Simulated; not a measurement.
# Settings and their price: twisted Janus MoSSe bilayer, 87.80° (78 atoms)

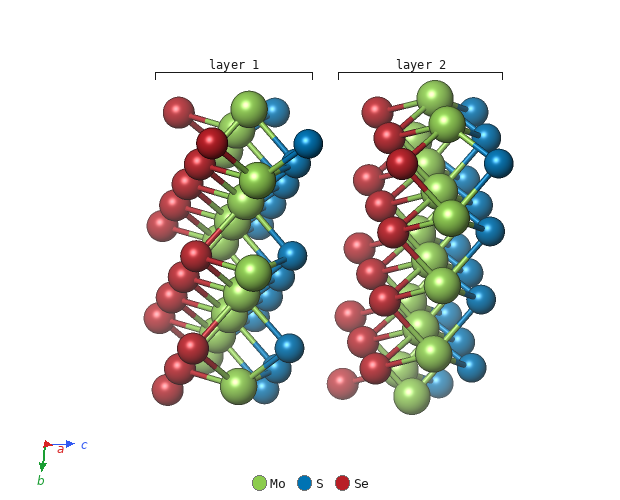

The cell (molybdenum green, sulfur blue, selenium red). Some periodic images of atoms are drawn too.

The cell holds 78 atoms: 26 Mo, 26 S and 26 Se. Its edges and angles: a = 11.610 Å, b = 11.610 Å, c = 21.660 Å, α = 90.0°, β = 90.0°, γ = 120.0°. It derives from MoSeS (Janus MoSSe). Janus MoSSe (a = 3.22 Å) under Janus MoSSe (a = 3.22 Å), bilayer, commensurate cell of 13 unit cells a layer, twist 87.80 deg; facing planes 3.2 Å apart; 12 Å of vacuum; layers as built, displaced by a Gaussian of 0.01 Å. Regions: layer 1, 39 atoms (13 Mo, 13 S and 13 Se); layer 2, 39 atoms (13 Mo, 13 S and 13 Se). Vacuum lies along c.

Geometry: as built.

Reference run: Kohn-Sham DFT, PBE+D3(BJ), PAW (set soft_2, large core), plane waves, cutoff 420 eV, Γ point, fixed occupations.

* r.m.s. force component: 0.2096 eV/Å
* gap (highest filled to lowest empty level): 1.147 eV
* SCF cycles: 17
* time: 52 s on 4 threads of Arm Neoverse V2, shared host

Q: Estimate how much each variant changes the results, and its time and memory.
- cutoff 600 eV
- k-mesh 2×2×1
- dispersion D4
- support functions medium
- functional PBEsol+D3(BJ)
- small-core PAW
- accuracy = "high" and basis.xc_grid = 2

Differences are against the plane-wave reference (Kohn-Sham DFT, PBE+D3(BJ), PAW (set soft_2, large core), plane waves), whose r.m.s. force component is 0.210 eV/Å. Energies are set beside the reference only for runs with its functional, potentials and electron count. Times are for 4 threads of Arm Neoverse V2, shared host. The reference's time includes ELF and grids, which some other runs skip.

| run | Δ force, r.m.s. (meV/Å) | share of r.m.s. force (%) | Δ energy (meV/atom) | Δ gap (eV) | cycles | time | host memory (GiB) |
| --- | --- | --- | --- | --- | --- | --- | --- |
| reference | - | - | - | - | 17 | 52 s | 3.1 |
| cutoff 600 eV | 0.453 | 0.216 | -0.698 | -1.0e-4 | 17 | 80 s | 5.0 |
| k-mesh 2×2×1 | 11.6 | 5.53 | 14.1 | 0.0027 | 17 | 4.4 min | 6.6 |
| dispersion D4 | 10.9 | 5.18 | - | 0 | 17 | 51 s | 3.1 |
| support functions medium | 1.00 | 0.479 | -0.679 | -5.0e-4 | 21 | 3.7 min | 4.5 |
| functional PBEsol+D3(BJ) | 143 | 68.1 | - | -0.0059 | 18 | 53 s | 3.1 |
| small-core PAW | 4.38 | 2.09 | - | -0.0025 | 13 | 61 s | 3.7 |
| accuracy = "high" and basis.xc_grid = 2 | 0.001 | 4.0e-4 | 0 | 0 | 17 | 51 s | 3.4 |

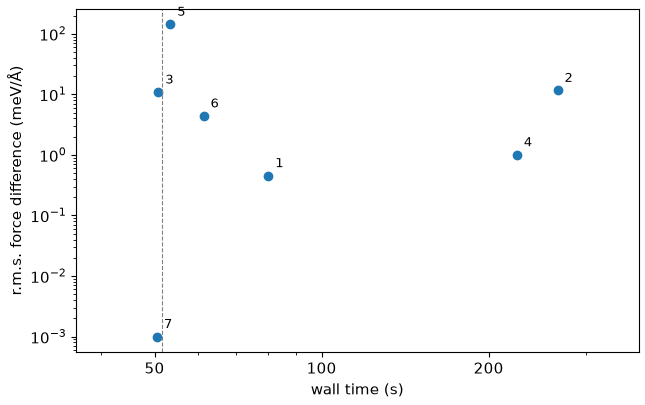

Force difference from the reference against wall time; the dashed line marks the reference's time. Points: 1 cutoff 600 eV; 2 k-mesh 2×2×1; 3 dispersion D4; 4 support functions medium; 5 functional PBEsol+D3(BJ); 6 small-core PAW; 7 accuracy = "high" and basis.xc_grid = 2.

Accuracy = "high" and basis.xc_grid = 2 had no effect here: forces stay within 0.002 meV/Å and the energy within 0.002 meV/atom. Among the changes of functional, dispersion, potentials or spin set against this reference, functional PBEsol+D3(BJ) moves the forces most, by 143 meV/Å r.m.s. (68 %). Among numerical settings that move the forces the force difference runs from 0.45 meV/Å (cutoff 600 eV) to 12 meV/Å (k-mesh 2×2×1). The tighter setting k-mesh 2×2×1 moves forces by 5.5 %, so the reference isn't converged in that respect. At 78 atoms the run with support functions medium takes roughly 4.4 times the time of plane waves (whose run also made extra analyses, so the like-for-like ratio is larger), in 21 SCF cycles against 17. Differences between support functions and plane waves include what basis error the plane-wave run still has. The slab bears a dipole and has periodic images along its normal, so a spurious field crosses the vacuum.

[Hosts, paths, dates, database ids (printed as entryN), source tags and the programs' standing remarks are cut or masked in the printed files.]
